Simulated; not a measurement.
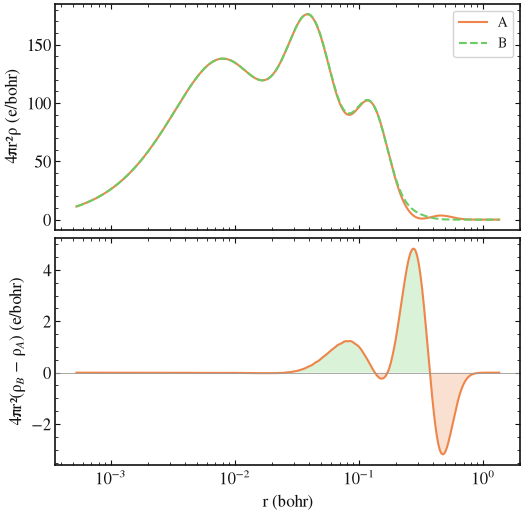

Am⁷³⁺ (Z = 95, 22 electrons) was computed in two configurations: [Ar] 3d3 4d1 (high spin); [Ar] 3d3 5d1 (high spin). Theory: scalar-relativistic Kohn-Sham, r2SCAN, spin-polarised, spherical densities, finite nucleus (computed with the in-house radial solver).

The plot shows both radial densities and the radial density of run B less that of run A; on the logarithmic r axis, areas aren't charges.

### Assign A and B and describe the change of the density.

A is [Ar] 3d3 5d1 (high spin); B is [Ar] 3d3 4d1 (high spin). B holds 0.65 electrons more than A where the difference is positive (most at r = 0.28 bohr) and 0.65 electrons fewer where it is negative (most at r = 0.48 bohr), with no net change. The energy of B less that of A is −1856 eV.

Cost: two timed runs behind this needed 0.12 s of wall time each, on one thread (processor not recorded).
